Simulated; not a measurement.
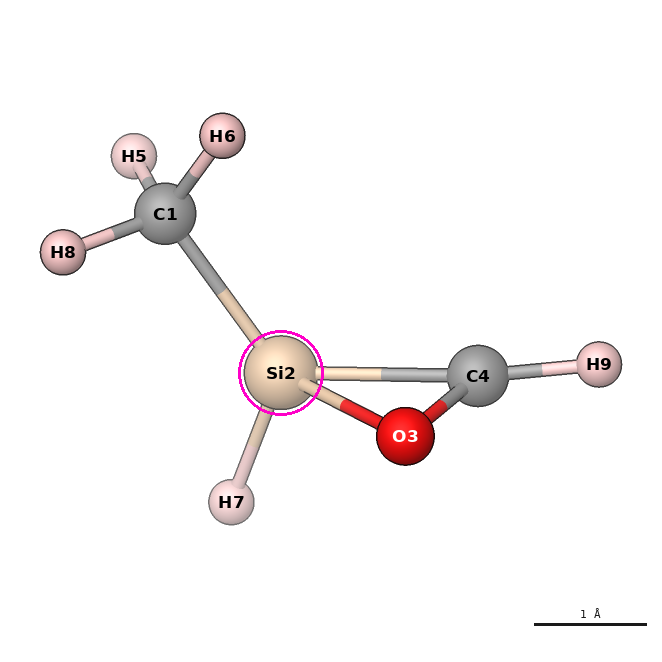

Orthographic view. Atoms fade into the background with distance from the viewer. State: charge +1, singlet. Computed geometry: PBE0-D4/def2-TZVP optimisation. No frequency run is at hand to confirm it as a minimum.

Which atoms are bonded to the circled atom?

The circled atom is Si2; it is bonded to C1, O3, C4, H7.

Which two atoms are farthest apart in space?

H8 and H9, 4.95 Å.

Of C1 and H5, which is nearer the viewer?

C1; the bond to H5 points away from the viewer, so it looks shorter than its 1.10 Å.

Timing: the PBE0-D4/def2-TZVP run behind this (9 atoms in its input) took 11 s of wall time on 2 threads of AMD EPYC 9R45. The host was shared, so the time is rough. The program was a development build.
